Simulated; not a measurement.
# Molecular dynamics of C2H3FN (charge −1) (part 2 of 3)

C2H3FN, charge −1, SMILES [F-].CC#N; RKS PBE0-D4/def2-SVPD.

Geometry of the input (Å):
```
F  -0.1864  -0.0339  -2.3861
C  -0.2971  -0.2245  0.1680
C  0.6933  0.4670  0.9335
N  1.5073  1.0368  1.5286
H  -1.2922  0.1383  0.4420
H  -0.1819  -0.0873  -1.0665
H  -0.2430  -1.2963  0.3804
```

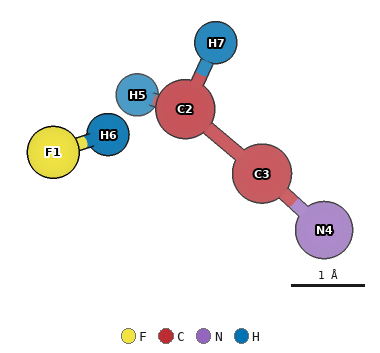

**Figure 1.** The geometry at step 22 of the log (ball-and-stick view, seen at a tilt; atoms are numbered from 1 in the order of the input).

```
Total energy: -6319.10543038 eV, -232.2228413228 hartree
Atom 0 at    -0.243652    -0.072292    -2.406779 Å, force     0.173313     0.134044    -0.585019 eV/Å
Atom 1 at    -0.236618    -0.180773     0.081404 Å, force     0.041621     0.351172     1.497340 eV/Å
Atom 2 at     0.723004     0.481774     0.955173 Å, force    -0.968528    -0.392982    -0.488453 eV/Å
Atom 3 at     1.495505     1.028154     1.625467 Å, force     0.417250     0.230105     0.277937 eV/Å
Atom 4 at    -1.280064     0.151471     0.316100 Å, force     0.630997     0.181936    -0.210896 eV/Å
Atom 5 at    -0.021824    -0.001954    -1.091030 Å, force    -0.532352    -0.417546    -0.173350 eV/Å
Atom 6 at    -0.246563    -1.249909     0.349776 Å, force     0.237699    -0.086730    -0.317558 eV/Å
Dipole moment:    -0.195561    -0.180692     0.837343 e Å
```

Trajectory as extended XYZ (Å, eV, eV/Å), 60 of the 81 frames kept, from step=0 to step=80:
```
7
Properties=species:S:1:pos:R:3:forces:R:3 step=0 time_fs=0.0 energy=-6319.21252 temperature=300.0
F    -0.1864   -0.0339   -2.3861    0.0029   0.0056  -0.0811
C    -0.2971   -0.2245    0.1680    0.0793   0.0628  -0.1109
C     0.6933    0.4670    0.9335   -0.4080  -0.2845  -0.3240
N     1.5073    1.0368    1.5286    0.5550   0.3879   0.4185
H    -1.2922    0.1383    0.4420   -0.2217   0.0717   0.0424
H    -0.1819   -0.0873   -1.0665   -0.0100  -0.0085   0.0260
H    -0.2430   -1.2963    0.3804    0.0026  -0.2351   0.0292
7
Properties=species:S:1:pos:R:3:forces:R:3 step=1 time_fs=1.0 energy=-6319.20321 temperature=285.2
F    -0.1876   -0.0349   -2.3886    0.0145   0.0318  -0.1814
C    -0.2972   -0.2255    0.1613    0.3062  -0.2674   0.4239
C     0.6909    0.4686    0.9361    0.0690  -0.0720  -0.0351
N     1.5111    1.0382    1.5317    0.0673   0.0752   0.0966
H    -1.2819    0.1259    0.4524   -0.5252   0.2395   0.0541
H    -0.1742   -0.0759   -1.0278   -0.0412  -0.0617  -0.2825
H    -0.2614   -1.3048    0.3867    0.1094   0.0546  -0.0757
7
Properties=species:S:1:pos:R:3:forces:R:3 step=3 time_fs=3.0 energy=-6319.11928 temperature=158.2
F    -0.1899   -0.0367   -2.3940    0.0282   0.0643  -0.3319
C    -0.2966   -0.2285    0.1495    0.1338  -0.5987   1.9486
C     0.6865    0.4720    0.9413    0.8851   0.2721   0.4669
N     1.5185    1.0409    1.5378   -0.7921  -0.4614  -0.4649
H    -1.2774    0.1090    0.4744   -0.5211   0.3407  -0.0860
H    -0.1599   -0.0552   -0.9630   -0.0473  -0.0685  -1.2706
H    -0.2939   -1.3179    0.3960    0.3133   0.4515  -0.2620
7
Properties=species:S:1:pos:R:3:forces:R:3 step=4 time_fs=4.0 energy=-6319.07828 temperature=97.0
F    -0.1911   -0.0376   -2.3970    0.0343   0.0742  -0.3600
C    -0.2960   -0.2306    0.1456   -0.1685  -0.4455   2.5610
C     0.6853    0.4739    0.9443    1.0655   0.3044   0.5697
N     1.5215    1.0419    1.5404   -1.0264  -0.5948  -0.6114
H    -1.2832    0.1054    0.4847   -0.2422   0.2836  -0.2314
H    -0.1535   -0.0458   -0.9464   -0.0554  -0.0609  -1.6310
H    -0.3061   -1.3186    0.3972    0.3927   0.4390  -0.2969
7
Properties=species:S:1:pos:R:3:forces:R:3 step=5 time_fs=5.0 energy=-6319.06621 temperature=78.3
F    -0.1922   -0.0384   -2.4001    0.0427   0.0839  -0.3512
C    -0.2956   -0.2331    0.1438   -0.4179  -0.0581   2.7279
C     0.6849    0.4761    0.9479    1.0432   0.2133   0.5371
N     1.5237    1.0425    1.5427   -1.0840  -0.6102  -0.6387
H    -1.2913    0.1044    0.4927    0.0725   0.2019  -0.3724
H    -0.1476   -0.0371   -0.9453   -0.1029  -0.1010  -1.6258
H    -0.3146   -1.3151    0.3957    0.4465   0.2703  -0.2769
7
Properties=species:S:1:pos:R:3:forces:R:3 step=7 time_fs=7.0 energy=-6319.10962 temperature=142.1
F    -0.1944   -0.0399   -2.4069    0.0660   0.1071  -0.2270
C    -0.2958   -0.2378    0.1465   -0.4356   1.0697   1.8237
C     0.6865    0.4808    0.9561    0.4597  -0.2845   0.0993
N     1.5262    1.0425    1.5459   -0.7106  -0.3243  -0.3672
H    -1.3032    0.1077    0.4972    0.4299   0.0762  -0.4907
H    -0.1396   -0.0234   -0.9864   -0.2796  -0.3184  -0.7248
H    -0.3185   -1.3031    0.3852    0.4702  -0.3257  -0.1133
7
Properties=species:S:1:pos:R:3:forces:R:3 step=8 time_fs=8.0 energy=-6319.13133 temperature=175.8
F    -0.1955   -0.0406   -2.4105    0.0764   0.1173  -0.1218
C    -0.2965   -0.2391    0.1503   -0.2229   1.4677   1.1979
C     0.6880    0.4830    0.9605    0.0125  -0.6098  -0.2324
N     1.5265    1.0420    1.5471   -0.3685  -0.0861  -0.1285
H    -1.3035    0.1107    0.4926    0.3954   0.0560  -0.4438
H    -0.1391   -0.0205   -1.0198   -0.3390  -0.4110  -0.2439
H    -0.3137   -1.3003    0.3779    0.4463  -0.5341  -0.0274
7
Properties=species:S:1:pos:R:3:forces:R:3 step=9 time_fs=9.0 energy=-6319.14603 temperature=198.9
F    -0.1965   -0.0412   -2.4141    0.0811   0.1214  -0.0013
C    -0.2974   -0.2393    0.1550    0.0857   1.5494   0.6741
C     0.6895    0.4846    0.9646   -0.4269  -0.9077  -0.5626
N     1.5267    1.0416    1.5481   -0.0162   0.1523   0.1158
H    -1.3000    0.1142    0.4836    0.2245   0.0655  -0.3369
H    -0.1420   -0.0216   -1.0557   -0.3498  -0.4490   0.0875
H    -0.3046   -1.3026    0.3704    0.4015  -0.5318   0.0234
7
Properties=species:S:1:pos:R:3:forces:R:3 step=11 time_fs=11.0 energy=-6319.15767 temperature=217.1
F    -0.1984   -0.0422   -2.4214    0.0632   0.0979   0.2432
C    -0.2986   -0.2360    0.1658    0.7726   0.8430  -0.0001
C     0.6912    0.4855    0.9714   -0.9442  -1.1910  -0.9760
N     1.5271    1.0411    1.5507    0.4180   0.4304   0.4169
H    -1.2891    0.1233    0.4575   -0.3100   0.1208  -0.0489
H    -0.1573   -0.0365   -1.1230   -0.2377  -0.3584   0.3344
H    -0.2755   -1.3202    0.3561    0.2381   0.0573   0.0306
7
Properties=species:S:1:pos:R:3:forces:R:3 step=12 time_fs=12.0 energy=-6319.15480 temperature=213.1
F    -0.1993   -0.0427   -2.4248    0.0399   0.0680   0.3555
C    -0.2984   -0.2331    0.1713    0.9729   0.3583  -0.1953
C     0.6909    0.4846    0.9736   -0.9152  -1.1072  -0.9807
N     1.5277    1.0412    1.5523    0.4010   0.4065   0.4067
H    -1.2868    0.1295    0.4430   -0.4834   0.1127   0.0628
H    -0.1687   -0.0494   -1.1523   -0.1378  -0.2521   0.3238
H    -0.2571   -1.3300    0.3494    0.1226   0.4138   0.0272
7
Properties=species:S:1:pos:R:3:forces:R:3 step=14 time_fs=14.0 energy=-6319.14548 temperature=198.5
F    -0.2011   -0.0435   -2.4312   -0.0249  -0.0202   0.5533
C    -0.2957   -0.2269    0.1818    0.7290  -0.1623  -0.4290
C     0.6885    0.4802    0.9759   -0.3247  -0.5303  -0.6050
N     1.5296    1.0423    1.5564   -0.0633   0.0622   0.0915
H    -1.2960    0.1445    0.4164   -0.2860  -0.0725   0.1302
H    -0.1945   -0.0813   -1.2019    0.0845   0.0122   0.1933
H    -0.2180   -1.3353    0.3369   -0.1146   0.7109   0.0657
7
Properties=species:S:1:pos:R:3:forces:R:3 step=15 time_fs=15.0 energy=-6319.13700 temperature=185.1
F    -0.2020   -0.0439   -2.4339   -0.0598  -0.0713   0.6369
C    -0.2934   -0.2238    0.1865    0.3592  -0.1243  -0.5282
C     0.6867    0.4773    0.9762    0.1090  -0.1292  -0.3097
N     1.5306    1.0430    1.5586   -0.3953  -0.1808  -0.1352
H    -1.3056    0.1516    0.4050    0.0085  -0.2133   0.1152
H    -0.2066   -0.0977   -1.2236    0.1851   0.1448   0.1169
H    -0.1995   -1.3281    0.3314   -0.2065   0.5740   0.1042
7
Properties=species:S:1:pos:R:3:forces:R:3 step=16 time_fs=16.0 energy=-6319.12137 temperature=161.1
F    -0.2029   -0.0444   -2.4364   -0.0917  -0.1211   0.7065
C    -0.2908   -0.2209    0.1908   -0.0313   0.0622  -0.6345
C     0.6850    0.4742    0.9763    0.5249   0.2677  -0.0173
N     1.5313    1.0435    1.5607   -0.6989  -0.4070  -0.3439
H    -1.3152    0.1565    0.3946    0.2952  -0.3325   0.1011
H    -0.2171   -0.1127   -1.2442    0.2688   0.2642   0.0415
H    -0.1830   -1.3153    0.3270   -0.2670   0.2665   0.1465
7
Properties=species:S:1:pos:R:3:forces:R:3 step=18 time_fs=18.0 energy=-6319.08122 temperature=100.6
F    -0.2049   -0.0454   -2.4402   -0.1341  -0.1978   0.7789
C    -0.2859   -0.2148    0.1979   -0.4776   0.4853  -0.8290
C     0.6832    0.4690    0.9765    1.0236   0.8338   0.3687
N     1.5311    1.0436    1.5641   -0.9962  -0.6544  -0.5561
H    -1.3240    0.1564    0.3768    0.5161  -0.3878   0.1253
H    -0.2296   -0.1342   -1.2848    0.3669   0.4296  -0.0894
H    -0.1580   -1.2860    0.3227   -0.2987  -0.5087   0.2017
7
Properties=species:S:1:pos:R:3:forces:R:3 step=19 time_fs=19.0 energy=-6319.07291 temperature=87.9
F    -0.2060   -0.0461   -2.4415   -0.1398  -0.2164   0.7617
C    -0.2840   -0.2112    0.2004   -0.4171   0.4638  -0.8840
C     0.6834    0.4673    0.9770    1.0198   0.9297   0.4038
N     1.5300    1.0430    1.5652   -0.9276  -0.6302  -0.5177
H    -1.3211    0.1507    0.3696    0.3843  -0.3060   0.1667
H    -0.2308   -0.1391   -1.3061    0.3762   0.4636  -0.1229
H    -0.1497   -1.2769    0.3233   -0.2957  -0.7045   0.1924
7
Properties=species:S:1:pos:R:3:forces:R:3 step=20 time_fs=20.0 energy=-6319.07701 temperature=93.4
F    -0.2072   -0.0469   -2.4424   -0.1337  -0.2174   0.6905
C    -0.2824   -0.2072    0.2023   -0.1646   0.1849  -0.8933
C     0.6845    0.4664    0.9779    0.8329   0.8828   0.3232
N     1.5283    1.0420    1.5660   -0.7085  -0.5012  -0.3786
H    -1.3146    0.1420    0.3639    0.1143  -0.1666   0.2206
H    -0.2283   -0.1396   -1.3286    0.3586   0.4618  -0.1141
H    -0.1443   -1.2745    0.3258   -0.2989  -0.6442   0.1518
7
Properties=species:S:1:pos:R:3:forces:R:3 step=22 time_fs=22.0 energy=-6319.08930 temperature=111.2
F    -0.2097   -0.0489   -2.4432   -0.0909  -0.1651   0.3233
C    -0.2793   -0.1992    0.2038    0.5114  -0.7691  -0.7799
C     0.6883    0.4665    0.9802    0.0436   0.4420  -0.1016
N     1.5236    1.0391    1.5670    0.0629  -0.0025   0.1254
H    -1.3015    0.1215    0.3596   -0.4761   0.1376   0.3139
H    -0.2136   -0.1276   -1.3762    0.2577   0.3614   0.1027
H    -0.1421   -1.2856    0.3345   -0.3086  -0.0044   0.0162
7
Properties=species:S:1:pos:R:3:forces:R:3 step=23 time_fs=23.0 energy=-6319.08624 temperature=106.8
F    -0.2110   -0.0500   -2.4434   -0.0624  -0.1188   0.0188
C    -0.2773   -0.1960    0.2036    0.6262  -1.1225  -0.6769
C     0.6905    0.4672    0.9813   -0.4187   0.1448  -0.3574
N     1.5212    1.0376    1.5675    0.4994   0.2899   0.4138
H    -1.3005    0.1126    0.3617   -0.5448   0.2171   0.3192
H    -0.2022   -0.1162   -1.3993    0.1895   0.2781   0.3302
H    -0.1454   -1.2929    0.3395   -0.2891   0.3114  -0.0477
7
Properties=species:S:1:pos:R:3:forces:R:3 step=24 time_fs=24.0 energy=-6319.08012 temperature=97.7
F    -0.2124   -0.0511   -2.4435   -0.0367  -0.0701  -0.3216
C    -0.2747   -0.1936    0.2029    0.4725  -1.2593  -0.5660
C     0.6923    0.4680    0.9822   -0.8020  -0.1163  -0.5630
N     1.5191    1.0362    1.5683    0.8664   0.5401   0.6565
H    -1.3047    0.1057    0.3669   -0.3779   0.2253   0.2829
H    -0.1890   -0.1020   -1.4191    0.1213   0.1889   0.6045
H    -0.1515   -1.2973    0.3439   -0.2436   0.4914  -0.0933
7
Properties=species:S:1:pos:R:3:forces:R:3 step=26 time_fs=26.0 energy=-6319.07484 temperature=90.0
F    -0.2152   -0.0535   -2.4443    0.0070   0.0032  -0.7178
C    -0.2688   -0.1919    0.2001   -0.3179  -0.9238  -0.4227
C     0.6938    0.4692    0.9824   -1.0186  -0.3106  -0.6233
N     1.5169    1.0347    1.5713    1.1192   0.7242   0.8154
H    -1.3208    0.0981    0.3847    0.3102   0.1360   0.1230
H    -0.1598   -0.0691   -1.4392   -0.0098   0.0307   0.9413
H    -0.1701   -1.2918    0.3500   -0.0901   0.3403  -0.1159
7
Properties=species:S:1:pos:R:3:forces:R:3 step=27 time_fs=27.0 energy=-6319.07980 temperature=97.3
F    -0.2166   -0.0547   -2.4453    0.0411   0.0323  -0.6096
C    -0.2660   -0.1922    0.1982   -0.6832  -0.5622  -0.4287
C     0.6934    0.4694    0.9818   -0.7979  -0.2059  -0.4454
N     1.5169    1.0347    1.5737    0.9536   0.6215   0.6938
H    -1.3262    0.0965    0.3958    0.5753   0.1037   0.0354
H    -0.1450   -0.0519   -1.4362   -0.0888  -0.0435   0.8514
H    -0.1810   -1.2834    0.3514   -0.0002   0.0542  -0.0969
7
Properties=species:S:1:pos:R:3:forces:R:3 step=28 time_fs=28.0 energy=-6319.08664 temperature=107.4
F    -0.2179   -0.0559   -2.4465    0.0903   0.0679  -0.3317
C    -0.2638   -0.1930    0.1960   -0.8949  -0.1831  -0.4863
C     0.6923    0.4695    0.9808   -0.4067  -0.0009  -0.1636
N     1.5176    1.0351    1.5765    0.6333   0.4158   0.4646
H    -1.3260    0.0959    0.4072    0.6786   0.1028  -0.0358
H    -0.1311   -0.0350   -1.4251   -0.1843  -0.1276   0.6220
H    -0.1920   -1.2745    0.3518    0.0837  -0.2750  -0.0692
7
Properties=species:S:1:pos:R:3:forces:R:3 step=30 time_fs=30.0 energy=-6319.09274 temperature=116.9
F    -0.2205   -0.0582   -2.4494    0.1985   0.1573   0.3018
C    -0.2616   -0.1948    0.1902   -0.7316   0.1984  -0.6669
C     0.6895    0.4698    0.9787    0.5402   0.4722   0.4690
N     1.5200    1.0366    1.5830   -0.1743  -0.1014  -0.1082
H    -1.3069    0.0979    0.4287    0.3537   0.1950  -0.0901
H    -0.1095   -0.0059   -1.3875   -0.3828  -0.3193   0.1406
H    -0.2109   -1.2671    0.3509    0.1964  -0.6022  -0.0462
7
Properties=species:S:1:pos:R:3:forces:R:3 step=31 time_fs=31.0 energy=-6319.09140 temperature=115.0
F    -0.2217   -0.0592   -2.4507    0.2344   0.1958   0.5187
C    -0.2614   -0.1954    0.1866   -0.4065   0.0896  -0.7367
C     0.6885    0.4704    0.9781    0.9173   0.6231   0.6930
N     1.5212    1.0374    1.5862   -0.5097  -0.3101  -0.3431
H    -1.2911    0.1014    0.4381    0.0027   0.2652  -0.0704
H    -0.1037    0.0045   -1.3656   -0.4556  -0.4046   0.0066
H    -0.2177   -1.2716    0.3498    0.2175  -0.4589  -0.0680
7
Properties=species:S:1:pos:R:3:forces:R:3 step=33 time_fs=33.0 energy=-6319.08830 temperature=111.3
F    -0.2236   -0.0609   -2.4524    0.2444   0.2288   0.7093
C    -0.2618   -0.1968    0.1775    0.2389  -0.3404  -0.7294
C     0.6890    0.4733    0.9786    1.1837   0.5837   0.7445
N     1.5223    1.0381    1.5918   -0.7951  -0.4644  -0.5276
H    -1.2628    0.1165    0.4554   -0.5699   0.3189  -0.0228
H    -0.1057    0.0131   -1.3223   -0.4997  -0.4975  -0.0419
H    -0.2252   -1.2911    0.3452    0.1978   0.1710  -0.1322
7
Properties=species:S:1:pos:R:3:forces:R:3 step=34 time_fs=34.0 energy=-6319.09616 temperature=123.5
F    -0.2244   -0.0616   -2.4527    0.2202   0.2199   0.7131
C    -0.2618   -0.1978    0.1720    0.3275  -0.3963  -0.6195
C     0.6907    0.4754    0.9797    1.0407   0.3879   0.5501
N     1.5221    1.0381    1.5940   -0.7162  -0.3933  -0.4540
H    -1.2558    0.1287    0.4636   -0.5739   0.2416  -0.0531
H    -0.1138    0.0104   -1.3012   -0.4644  -0.4924   0.0049
H    -0.2260   -1.3000    0.3412    0.1660   0.4327  -0.1415
7
Properties=species:S:1:pos:R:3:forces:R:3 step=35 time_fs=35.0 energy=-6319.11203 temperature=147.3
F    -0.2251   -0.0622   -2.4526    0.1809   0.1954   0.6762
C    -0.2615   -0.1991    0.1661    0.2245  -0.2550  -0.4406
C     0.6932    0.4779    0.9814    0.7408   0.1026   0.2297
N     1.5214    1.0377    1.5960   -0.5090  -0.2386  -0.2830
H    -1.2542    0.1431    0.4713   -0.3728   0.0904  -0.1327
H    -0.1264    0.0031   -1.2801   -0.3916  -0.4496   0.0727
H    -0.2252   -1.3047    0.3358    0.1272   0.5546  -0.1223
7
Properties=species:S:1:pos:R:3:forces:R:3 step=37 time_fs=37.0 energy=-6319.14039 temperature=190.3
F    -0.2262   -0.0631   -2.4515    0.0751   0.1134   0.5223
C    -0.2607   -0.2021    0.1534   -0.1962   0.4779  -0.0028
C     0.6997    0.4828    0.9848   -0.0874  -0.5582  -0.6090
N     1.5191    1.0366    1.5995    0.0985   0.1889   0.2127
H    -1.2590    0.1729    0.4819    0.2114  -0.2805  -0.3294
H    -0.1618   -0.0239   -1.2352   -0.1505  -0.2571   0.2058
H    -0.2203   -1.2987    0.3220    0.0490   0.3156   0.0004
7
Properties=species:S:1:pos:R:3:forces:R:3 step=38 time_fs=38.0 energy=-6319.14391 temperature=196.0
F    -0.2266   -0.0634   -2.4506    0.0185   0.0647   0.4190
C    -0.2604   -0.2032    0.1469   -0.3326   0.8978   0.1760
C     0.7030    0.4847    0.9860   -0.4507  -0.8210  -1.0013
N     1.5179    1.0362    1.6014    0.3628   0.3690   0.4358
H    -1.2596    0.1846    0.4829    0.3826  -0.4137  -0.3811
H    -0.1823   -0.0416   -1.2100    0.0023  -0.1205   0.2629
H    -0.2170   -1.2902    0.3148    0.0170   0.0236   0.0887
7
Properties=species:S:1:pos:R:3:forces:R:3 step=39 time_fs=39.0 energy=-6319.14356 temperature=195.8
F    -0.2271   -0.0637   -2.4494   -0.0338   0.0177   0.3041
C    -0.2603   -0.2036    0.1406   -0.3578   1.1964   0.3249
C     0.7059    0.4859    0.9863   -0.6715  -0.9658  -1.2865
N     1.5170    1.0360    1.6035    0.5075   0.4633   0.5698
H    -1.2566    0.1923    0.4803    0.4001  -0.4749  -0.3752
H    -0.2028   -0.0604   -1.1824    0.1649   0.0322   0.2882
H    -0.2135   -1.2815    0.3084   -0.0093  -0.2690   0.1748
7
Properties=species:S:1:pos:R:3:forces:R:3 step=41 time_fs=41.0 energy=-6319.14233 temperature=192.8
F    -0.2281   -0.0643   -2.4467   -0.1095  -0.0528   0.0568
C    -0.2611   -0.2014    0.1288   -0.0466   1.0072   0.7122
C     0.7101    0.4861    0.9839   -0.5363  -0.8016  -1.3761
N     1.5163    1.0367    1.6091    0.3025   0.3011   0.4498
H    -1.2406    0.1943    0.4649   -0.0291  -0.3578  -0.1817
H    -0.2375   -0.0956   -1.1193    0.4751   0.3448   0.0735
H    -0.2070   -1.2735    0.3012   -0.0561  -0.4409   0.2654
7
Properties=species:S:1:pos:R:3:forces:R:3 step=42 time_fs=42.0 energy=-6319.13257 temperature=177.0
F    -0.2287   -0.0647   -2.4452   -0.1283  -0.0710  -0.0624
C    -0.2616   -0.1990    0.1237    0.2287   0.5181   1.0323
C     0.7115    0.4852    0.9810   -0.2252  -0.5229  -1.1820
N     1.5162    1.0373    1.6124   -0.0119   0.0671   0.2102
H    -1.2316    0.1897    0.4540   -0.3796  -0.2132  -0.0256
H    -0.2487   -0.1090   -1.0859    0.5965   0.4762  -0.2235
H    -0.2045   -1.2759    0.3013   -0.0802  -0.2543   0.2510
7
Properties=species:S:1:pos:R:3:forces:R:3 step=43 time_fs=43.0 energy=-6319.10970 temperature=142.3
F    -0.2293   -0.0650   -2.4438   -0.1348  -0.0778  -0.1652
C    -0.2619   -0.1962    0.1195    0.4656  -0.0546   1.4564
C     0.7128    0.4838    0.9771    0.1525  -0.1797  -0.8785
N     1.5162    1.0381    1.6158   -0.3855  -0.2130  -0.0942
H    -1.2263    0.1831    0.4429   -0.6767  -0.0688   0.1177
H    -0.2542   -0.1179   -1.0546    0.6793   0.5719  -0.6410
H    -0.2027   -1.2807    0.3038   -0.1004   0.0220   0.2048
```

The run behind this (7 atoms in its input) took 63 s (wall time) on 4 threads of Arm Neoverse V1. Command: `dft run in.yaml --threads 4 --pin off --events-out ev --progress --plain --max-ram 9574MiB`. The host was shared, and the program was a development build.
